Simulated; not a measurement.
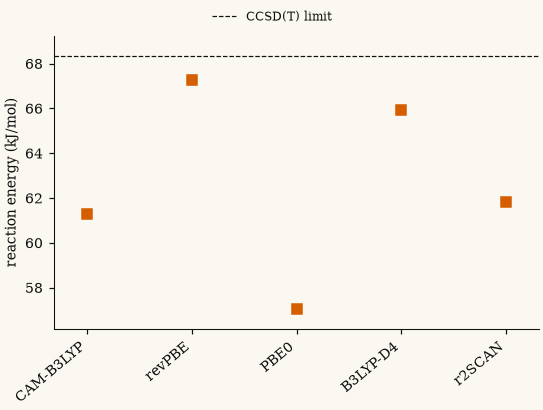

Electronic reaction energy of ZrH₂O₂F₂ ([OH][Zr]([OH])([F])[F]) + C₂H₄I₂ (ICCI) → ZrH₂O₂IF ([OH][Zr]([OH])([F])[I]) + C₂H₄FI (FCCI) (SMILES in brackets) at several levels (functionals in def2-TZVPP unless a basis is named), isolated molecules at PBE0-D4 triple-zeta geometries, minima by their frequencies, no zero-point or thermal terms. The line is frozen-core CCSD(T) at the basis limit (MP2 extrapolated from triple and quadruple zeta, plus CCSD(T) less MP2 in a smaller set). No dispersion term is added to CAM-B3LYP, revPBE, PBE0 and r2SCAN. Core potentials past Kr. The limit lies 7.3 kJ/mol from CCSD(T)/def2-TZVPP, so the line itself is uncertain by a part of that.

Q: What range do the values span, the line included?

A: From 57.0 kJ/mol (PBE0) to 68.3 kJ/mol (CCSD(T) limit).

Q: Give the values.

A:
| level | kJ/mol | less CCSD(T) limit |
| --- | --- | --- |
| CAM-B3LYP | 61.3 | −7.1 |
| revPBE | 67.3 | −1.0 |
| PBE0 | 57.0 | −11.3 |
| B3LYP-D4 | 65.9 | −2.4 |
| r2SCAN | 61.8 | −6.5 |
| CCSD(T) limit | 68.3 | 0.0 |

Caveats: outer-core shells are correlated without core-valence functions, which makes the correlated values less sure; spin-orbit coupling is left out, and with I it can shift these values; one conformer of each flexible molecule.
